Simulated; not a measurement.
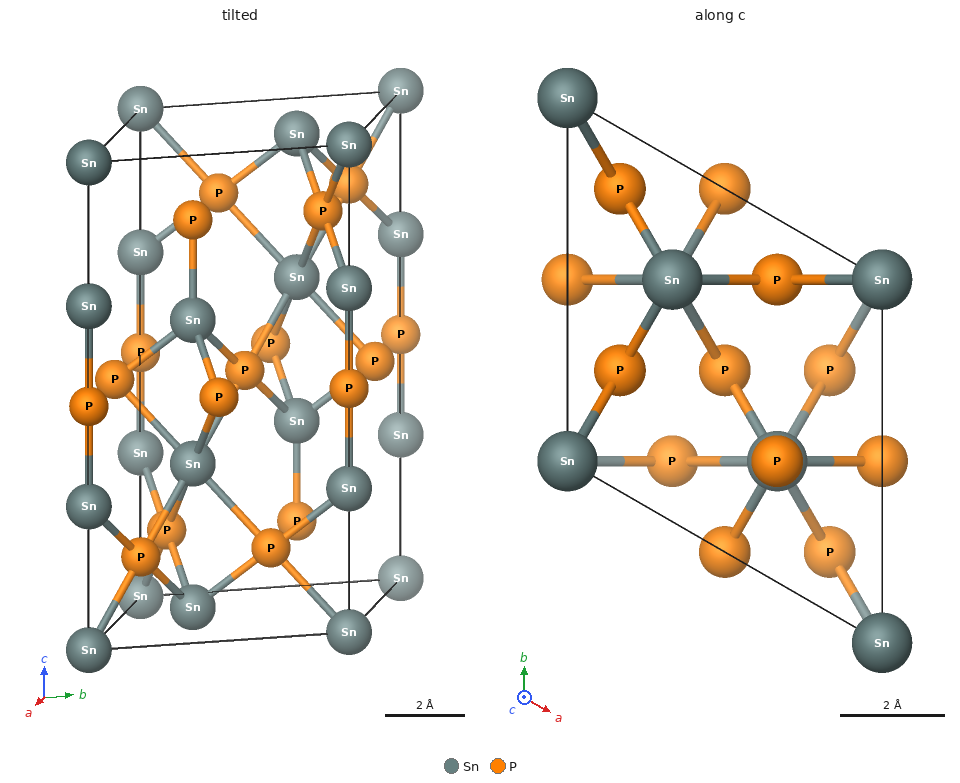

The figure gives a ball-and-stick picture of the atoms, viewed slightly off an axis and along the c axis. Thin lines show the conventional unit cell, with boundary atoms drawn in all their periodic places. Cell: a = 6.99 Å, b = 6.99 Å, c = 12.62 Å, α = 90.00°, β = 90.00°, γ = 120.00°.

Its origin is a random cell made by a generator, so it need not be a real form of the compound. Earlier steps of the study, as a rule a relaxation of our own, may have changed the cell and positions, so they can lie some per cent off the listed ones. It was run through an electronic-structure code as a DFT input.

Explain the picture.

Answer. Chemical formula Sn$_{3}$P$_{4}$. Its lattice is rhombohedral (trigonal R), its space group R-3m (No. 166). Counting shared atoms by their share gives 9 Sn, 12 P, or 21 atoms. Sn takes two kinds of site: 6c with four P at about 2.6 Å; 3a with six P at about 2.9 Å. P takes two kinds of site: 9d with four Sn in a distorted square planar arrangement at about 2.6 to 2.9 Å; 3b with two Sn in a linear arrangement at about 2.6 Å. The bonds build a three-dimensional framework.

Theory: DFT PBE, scalar-relativistic, plane waves, PAW. Numerical settings: cutoff 420 eV, k-points about 0.19 Å⁻¹ apart, Gaussian smearing of 0.1 eV, no spin polarisation.

What does the calculation say: metal or gapped?

Answer. A metal: bands cross the Fermi level.

State the Bader charges by element.

Answer. Sn +0.79 e; P -0.65 to -0.40 e.

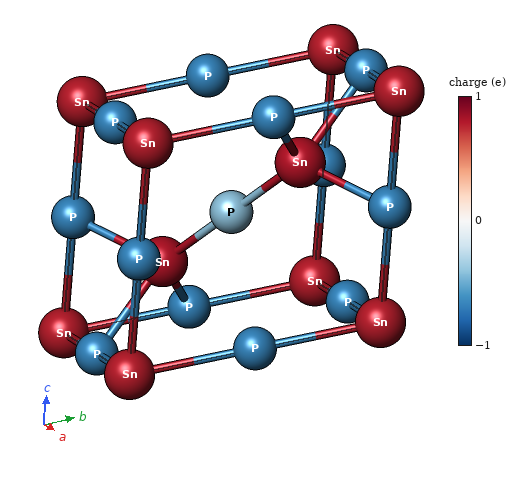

The atoms coloured by those charges. The run's cell of 7 atoms is drawn, so axes and origin can differ from the first picture.

Is the structure relaxed at this level of theory?

Answer. Yes. The largest force is 0.01 eV/Å. The pressure is 0.0 GPa, close to zero.

Time and hardware: a run of the PBE single point behind this (7 atoms in its input) took 1.8 min of wall time on one thread of Arm Neoverse V2, with a peak memory of 0.7 GiB. Command: `dft run input.yaml --threads 1 --pin off --max-ram 2560MiB --backend cpu --events-out ev --progress --plain --runs-dir out`. The host was shared with other jobs. The program was a development build.
